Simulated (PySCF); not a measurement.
C₇H₉NSi

```xyz
18

C    -2.7298   -1.1520   -0.4754
C    -1.3713   -1.4174   -0.4482
C    -0.4821   -0.3924   -0.1340
Si    1.3655   -0.6973   -0.0895
C     2.5220    0.7555   -0.4229
C     2.4215    0.3660    1.0558
C    -1.0346    0.8581    0.1385
C    -2.4080    1.0180    0.0827
N    -3.2450    0.0382   -0.2173
H    -3.4462   -1.9279   -0.7152
H    -1.0063   -2.4098   -0.6684
H     1.7899   -2.0483   -0.4202
H     3.4787    0.5762   -0.8907
H     2.1263    1.7253   -0.6906
H     3.3171   -0.0497    1.4934
H     1.9619    1.0927    1.7107
H    -0.4007    1.6946    0.3910
H    -2.8678    1.9765    0.2887
```

Geometry: GFN2-xTB.

All numbers below come from PBE0/pcSseg-1, SCF density, gas phase, non-relativistic (PySCF).

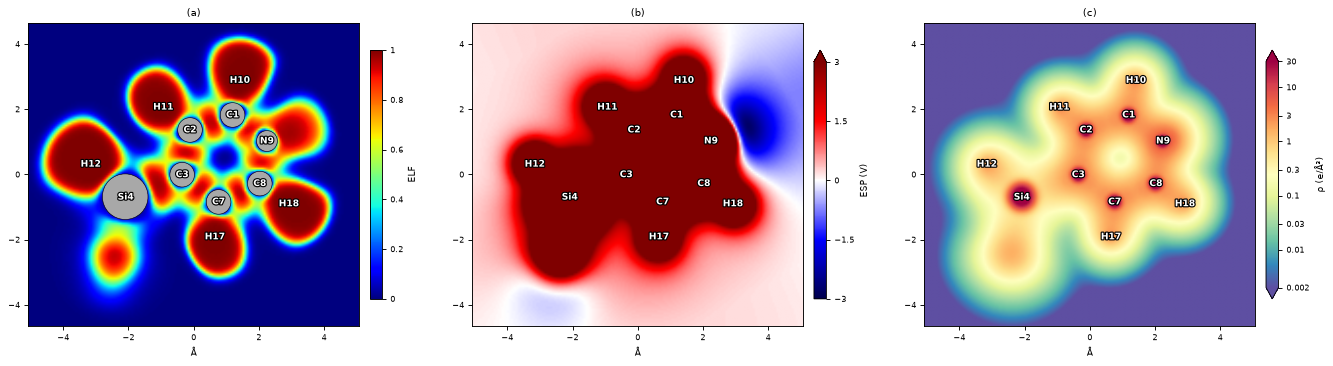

Figure 1. (a) ELF; (b) molecular electrostatic potential; (c) electron density on the plane of atoms Si4, C3 and C7. Grey discs cover the atomic cores in the ELF map.

What do the fields say about this system?

- The section cuts through C, Si, N and H sites.
- C–N (1.32 Å): the density is about 2.5 e/Å³ at the midpoint; the ELF peaks at about 0.90 between the atoms, as expected for localised, covalent bonding.
- C–C (1.38 Å): the density is about 2.1 e/Å³ at the midpoint; the ELF peaks at about 0.95 between the atoms (localised, covalent bonding).
- C–Si (1.87 Å): the density is about 0.95 e/Å³ at the midpoint; the ELF peaks at about 0.95 between the atoms; a shared electron pair.
- C–H (1.08 Å): ρ at the midpoint is about 2 e/Å³; the ELF climbs to about 1 towards the hydrogen, as it does in any bond to H: a covalent bond by its length.
- Si–H (1.45 Å): the density is about 0.82 e/Å³ at the midpoint; the ELF climbs to about 1 towards the hydrogen.
- The ELF also peaks beside N9, away from the bonds: lone-pair regions.
- In this plane, outside the dense part of the molecule, the potential is most negative (−2.8 V) near N9.

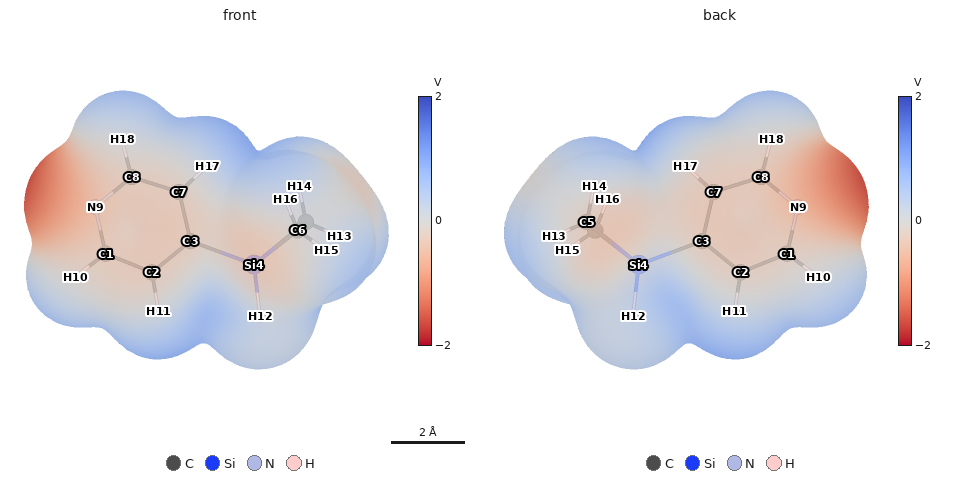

Figure 2. The molecular electrostatic potential painted on the density surface at 0.001 e/bohr³, seen from the front and from behind; the colour scale runs from red (negative) to blue (positive).

Where is the surface potential most negative and most positive?

The most negative region (about −1.6 V) lies over N9, the most positive (about +0.9 V) over H11 and H17. N9 is a likely acceptor of a hydrogen bond.

How polar is the molecule by this calculation?

Its dipole moment is 1.98 D.

Run time: the PBE0/pcSseg-1 NMR shielding run behind this (18 atoms in its input) took 73 s of wall time on one thread of Arm Neoverse N1, with a peak memory of 0.92 GiB. The host was shared with other jobs.
